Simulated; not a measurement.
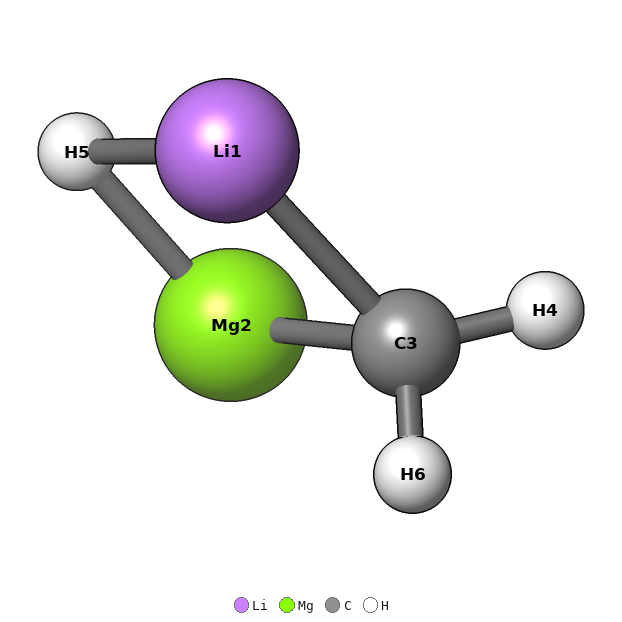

Atoms carry their numbers in the input. Computed geometry: PBE-D4/def2-SVP optimisation. No frequency run is at hand to confirm it as a minimum.

Give these bond angles: C3–Li1–H5, C3–Mg2–H5, Li1–C3–Mg2, Li1–C3–H4, Mg2–C3–H4, H4–C3–H6, Li1–H5–Mg2.

```
     angle  degrees
 C3–Li1–H5     98.9
 C3–Mg2–H5    102.5
Li1–C3–Mg2     75.2
 Li1–C3–H4    121.6
 Mg2–C3–H4    114.9
  H4–C3–H6    104.9
Li1–H5–Mg2     83.3
```

The calculation behind this (6 atoms in its input) needed 35 s on 2 threads of Arm Neoverse V1. The host was shared, and the program was a development build.
